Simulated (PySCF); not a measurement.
**CSe (SMILES [C][Se]): SCS-MP2/cc-pVTZ**

What is the vertical singlet–triplet gap of CSe at SCS-MP2/cc-pVTZ? 

The results are computed with PySCF 2.14.0.

4 further runs of the same task are left out: 4 set aside as unsound or not needed. Runs told in other sessions of the task aren't counted.

## (1) Starting point

CSe has 2 atoms, charge 0, and is taken as a singlet. SMILES: `[C][Se]`. Geometry: a GFN2-xTB relaxation, a rough one for these elements and not checked as a minimum.

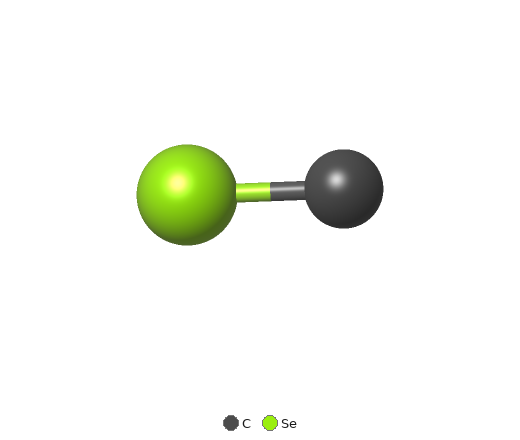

Viewed from a chosen angle; carbon dark grey, selenium green.

## (2) The energy at SCS-MP2/cc-pVTZ

Input file geometry.xyz:

```xyz
2
CSe
C      0.000000     0.000000     0.000000
Se     0.000000     0.000000     1.654260
```

Input file job.py:

```python
from pyscf import gto, scf, mp

molecule = gto.Mole()
molecule.atom = 'geometry.xyz'
molecule.spin = 0
molecule.basis = 'cc-pvtz'
molecule.verbose = 4
molecule.max_memory = 1860
molecule.build()

calc0 = scf.RHF(molecule)
calc0.conv_tol = 1e-10
calc0.kernel()
if not calc0.converged:
    calc0 = calc0.newton().run(calc0.mo_coeff, calc0.mo_occ)

pt = mp.MP2(calc0, frozen=10).run()
etot = calc0.e_tot + 1.2 * pt.e_corr_os + pt.e_corr_ss / 3
print('E = %.10f Eh' % etot)
```

On the command line:

```
$ OMP_NUM_THREADS=1 python job.py
```

What it wrote:

```text
<dir> SyntaxWarning: invalid escape sequence '\W'
  S = {(paw_set(r)[0], bool(re.search(r"spin_orbit\W+true|paw_fr", str((r.get("files") or {}).get("input") or "")) or re.search("(?i)spin.orbit\W+(value\W+)?(true|yes)|value\W+spin-orbit", json.dumps(r.get("inputs"), default=str)))) for r in records}

PySCF version 2.14.0

[INPUT] num. atoms = 2
[INPUT] num. electrons = 40
[INPUT] charge = 0
[INPUT] spin (= nelec alpha-beta = 2S) = 0
[INPUT] symmetry False subgroup None
[INPUT] Mole.unit = angstrom
[INPUT] Symbol           X                Y                Z      unit          X                Y                Z       unit  Magmom
[INPUT]  1 C      0.000000000000   0.000000000000   0.000000000000 AA    0.000000000000   0.000000000000   0.000000000000 Bohr   0.0
[INPUT]  2 Se     0.000000000000   0.000000000000   1.654260000000 AA    0.000000000000   0.000000000000   3.126098338823 Bohr   0.0

nuclear repulsion = 65.2570642025316
number of shells = 19
number of NR pGTOs = 153
number of NR cGTOs = 73
basis = cc-pvtz
ecp = {}

******** <class 'pyscf.scf.hf.RHF'> ********
method = RHF
initial guess = minao
damping factor = 0
level_shift factor = 0
DIIS = <class 'pyscf.scf.diis.CDIIS'>
diis_start_cycle = 1
diis_space = 8
diis_damp = 0
SCF conv_tol = 1e-10
SCF conv_tol_grad = None
SCF max_cycles = 50
direct_scf = True
direct_scf_tol = 1e-13
Set gradient conv threshold to 1e-05
Initial guess from minao.
init E= -2436.84058603132
  HOMO = -0.262473198321995  LUMO = -0.0232840538541779  gap/eV = 6.50867
cycle= 1 E= -2437.63127537608  delta_E= -0.791  |g|= 0.323  |ddm|= 1.44
  HOMO = -0.452186329491481  LUMO = -0.00111235317022545  gap/eV = 12.27435
cycle= 2 E= -2437.64053986995  delta_E= -0.00926  |g|= 0.311  |ddm|= 0.432
  HOMO = -0.433625255940606  LUMO = 0.0407767077539111  gap/eV = 12.90913
cycle= 3 E= -2437.66849114641  delta_E= -0.028  |g|= 0.0457  |ddm|= 0.207
  HOMO = -0.425509220571386  LUMO = 0.0485651270488533  gap/eV = 12.90022
cycle= 4 E= -2437.66938365114  delta_E= -0.000893  |g|= 0.0182  |ddm|= 0.0584
  HOMO = -0.426764601998744  LUMO = 0.048621429270054  gap/eV = 12.93591
cycle= 5 E= -2437.66958223781  delta_E= -0.000199  |g|= 0.00601  |ddm|= 0.029
  HOMO = -0.427403388031249  LUMO = 0.047891340367316  gap/eV = 12.93343
cycle= 6 E= -2437.669617662  delta_E= -3.54e-05  |g|= 0.00214  |ddm|= 0.0131
  HOMO = -0.427193333642045  LUMO = 0.0479411930941491  gap/eV = 12.92907
cycle= 7 E= -2437.66962144846  delta_E= -3.79e-06  |g|= 0.000375  |ddm|= 0.00454
  HOMO = -0.427208010041205  LUMO = 0.047944974988052  gap/eV = 12.92957
cycle= 8 E= -2437.6696215777  delta_E= -1.29e-07  |g|= 5.13e-05  |ddm|= 0.000881
  HOMO = -0.427202665479726  LUMO = 0.0479389160271053  gap/eV = 12.92926
cycle= 9 E= -2437.66962157899  delta_E= -1.29e-09  |g|= 6.68e-06  |ddm|= 0.000116
  HOMO = -0.427203017034544  LUMO = 0.0479389275509655  gap/eV = 12.92927
cycle= 10 E= -2437.669621579  delta_E= -1.46e-11  |g|= 5.66e-07  |ddm|= 1.78e-05
  HOMO = -0.427203190614557  LUMO = 0.0479388298417519  gap/eV = 12.92927
Extra cycle  E= -2437.669621579  delta_E= 2.73e-12  |g|= 2.25e-07  |ddm|= 1.29e-06
converged SCF energy = -2437.669621579

******** <class 'pyscf.mp.mp2.RMP2'> ********
nocc = 10, nmo = 63
frozen orbitals 10
E(RMP2) = -2438.024236154  E_corr = -0.354614574998662
E(SCS-RMP2) = -2438.00958856962  E_corr = -0.339966990615882
E_corr(same-spin) = -0.0987351915952074
E_corr(oppo-spin) = -0.255879383403455
E = -2438.0095885696 Eh
```

Run time: 2 s. Hardware: 1 thread of Arm Neoverse V1, shared host; peak memory 0.16 GiB.

## (3) The triplet at the same level

Input file job.py:

```python
from pyscf import gto, mp

mol = gto.Mole()
mol.atom = [
    ('C', (0.000000, 0.000000, 0.000000)),
    ('Se', (0.000000, 0.000000, 1.654260)),
]
mol.basis = 'cc-pvtz'
mol.max_memory = 1860
mol.charge = 0
mol.verbose = 3
mol.spin = 2
mol.build()

myscf = mol.UHF()
myscf.conv_tol = 1e-10
myscf.kernel()
if not myscf.converged:
    myscf = myscf.newton().run(myscf.mo_coeff, myscf.mo_occ)

pt = mp.MP2(myscf, frozen=10).run()
e_tot = myscf.e_tot + 1.2 * pt.e_corr_os + pt.e_corr_ss / 3
print('E(%s) = %.9f' % ('SCS-MP2', e_tot))
```

On the command line:

```
$ OMP_NUM_THREADS=1 python job.py
```

What it wrote:

```text
<dir> SyntaxWarning: invalid escape sequence '\W'
  S = {(paw_set(r)[0], bool(re.search(r"spin_orbit\W+true|paw_fr", str((r.get("files") or {}).get("input") or "")) or re.search("(?i)spin.orbit\W+(value\W+)?(true|yes)|value\W+spin-orbit", json.dumps(r.get("inputs"), default=str)))) for r in records}

WARN: HOMO -0.0232840538541779 >= LUMO -0.262473198321995

converged SCF energy = -2437.60782587561  <S^2> = 2.4799336  2S+1 = 3.3045021
E(UMP2) = -2437.88778382382  E_corr = -0.279957948211456
E(SCS-UMP2) = -2437.86761606193  E_corr = -0.259790186317176
E(SCS-MP2) = -2437.867616062
```

It took 2.8 s on 1 thread of Arm Neoverse V1, shared host; peak memory 0.16 GiB.

## (4) Outcome

At SCS-MP2/cc-pVTZ, 10 core orbitals frozen:

```
                                                           quantity           value
                                              singlet: total energy  -2438.00959 Eh
                      singlet: dipole moment (Hartree–Fock density)          1.83 D
                       singlet: HOMO energy (Hartree–Fock orbitals)       -11.62 eV
                       singlet: LUMO energy (Hartree–Fock orbitals)         1.30 eV
                     singlet: HOMO–LUMO gap (Hartree–Fock orbitals)        12.93 eV
              singlet: correlation energy (10 core orbitals frozen)      -340.0 mEh
                                              triplet: total energy  -2437.86762 Eh
                      triplet: dipole moment (Hartree–Fock density)          0.21 D
triplet: HOMO energy (Hartree–Fock orbitals) (highest over α and β)        -8.27 eV
 triplet: LUMO energy (Hartree–Fock orbitals) (lowest over α and β)         0.58 eV
              triplet: correlation energy (10 core orbitals frozen)      -259.8 mEh
                         triplet: ⟨S²⟩ of the reference determinant           2.480
                   vertical energy of the triplet above the singlet        3.863 eV
```

**Reading.** At this shape the triplet lies 3.86 eV (89 kcal/mol) above the singlet. ⟨S²⟩ (triplet) is 2.48 where a pure triplet has 2.00: the reference is spin-contaminated.
